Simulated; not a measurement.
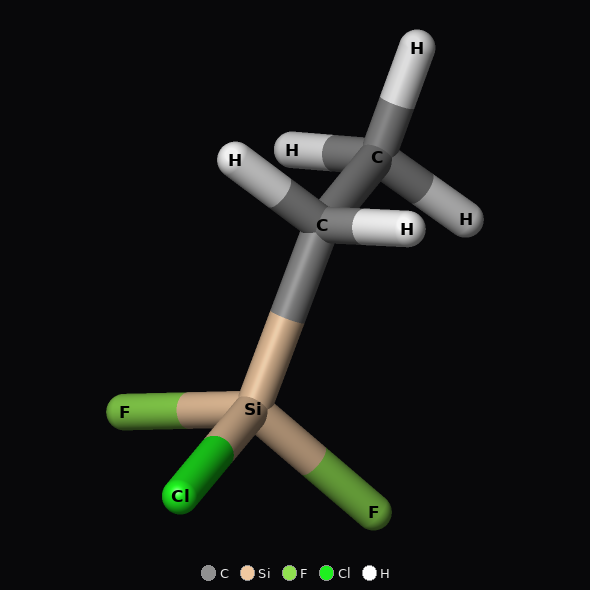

Starting geometry of the run.

The calculation was set up as follows.

```yaml
crystal:
  periodic: [false, false, false]
  atoms:
    - {symbol: C, position_ang: [0.335612, -0.977561, -1.037821]}
    - {symbol: C, position_ang: [0.703033, 0.000616, 0.078846]}
    - {symbol: Si, position_ang: [-0.753967, 0.824695, 0.840908]}
    - {symbol: F, position_ang: [-1.751601, -0.240285, 1.456106]}
    - {symbol: F, position_ang: [-1.581382, 1.631021, -0.242217]}
    - {symbol: Cl, position_ang: [-0.236795, 2.118098, 2.317898]}
    - {symbol: H, position_ang: [-0.190734, -0.474679, -1.851701]}
    - {symbol: H, position_ang: [1.230724, -1.440283, -1.458062]}
    - {symbol: H, position_ang: [-0.310043, -1.778022, -0.670769]}
    - {symbol: H, position_ang: [1.369496, 0.786368, -0.292216]}
    - {symbol: H, position_ang: [1.250956, -0.506966, 0.879727]}
basis:
  gaussian: {orbitals: def2-SVP}
hamiltonian: {xc: {name: revPBE}, dispersion: d3bj}
md: {timestep: 1 fs, n_steps: 30, ensemble: nvt_nose_hoover, temperature: 1500, initial_velocities: maxwell_boltzmann, seed: 915}
```

It was started with:

```sh
dft run in.yaml --threads 4 --pin off --events-out ev --progress --plain --max-ram 10444MiB
```

Result (its end):

```
mean field -27974.74120472 eV, -1028.0527773129 hartree, gradient 2.0e-5 eV, S^2 0.000000; 1 other end points of the search recorded, 0 dependent functions left out
the calculation of the forces begins
reference -27974.74124621 eV, -1028.0527788374 hartree; 33, 33 occupied and 84, 84 virtual orbitals, 1293 factors
md step    30: t =    30.00 fs  T =   659.2 K  F+E_penalty+E_count = -27975.34371228 eV  E_kin = 0.766864 eV  conserved = -27974.61428555 eV  (30 SCF iters, 3 dispersion substeps)
Total energy: -27975.34375377 eV, -1028.0749205818 hartree
Atom 0 at     0.390446    -0.929486    -1.226379 Å, force     2.430825     0.408288    -1.092616 eV/Å
Atom 1 at     0.808977    -0.106713    -0.006572 Å, force     2.271636    -0.019082     2.668296 eV/Å
Atom 2 at    -0.739104     0.715447     0.846087 Å, force     1.532668     0.501051     1.696109 eV/Å
Atom 3 at    -1.854107    -0.176841     1.642890 Å, force     0.261416    -0.488038    -0.569337 eV/Å
Atom 4 at    -1.504489     1.632514    -0.209311 Å, force    -0.774356     0.245491    -1.382888 eV/Å
Atom 5 at    -0.305550     2.181925     2.308591 Å, force     0.397608    -0.550224    -0.283845 eV/Å
Atom 6 at     0.136501    -0.263018    -2.068699 Å, force    -0.300276     0.333805     0.058590 eV/Å
Atom 7 at     1.148043    -1.645002    -1.737021 Å, force    -0.853329     0.590128     1.283162 eV/Å
Atom 8 at    -0.486445    -1.362849    -0.867979 Å, force    -2.062539    -2.053104    -0.093234 eV/Å
Atom 9 at     1.480901     0.735522    -0.272165 Å, force    -0.263709     0.409328    -0.181849 eV/Å
Atom 10 at     1.642273    -0.596897     0.859831 Å, force    -2.639945     0.622355    -2.102389 eV/Å
Dipole moment:     0.407988    -0.369423    -0.393257 e Å
```

The run converged.

The calculation behind this (11 atoms in its input) took 41 s of wall time on 4 threads of Arm Neoverse V1. The host was shared with other jobs. The program was a development build.
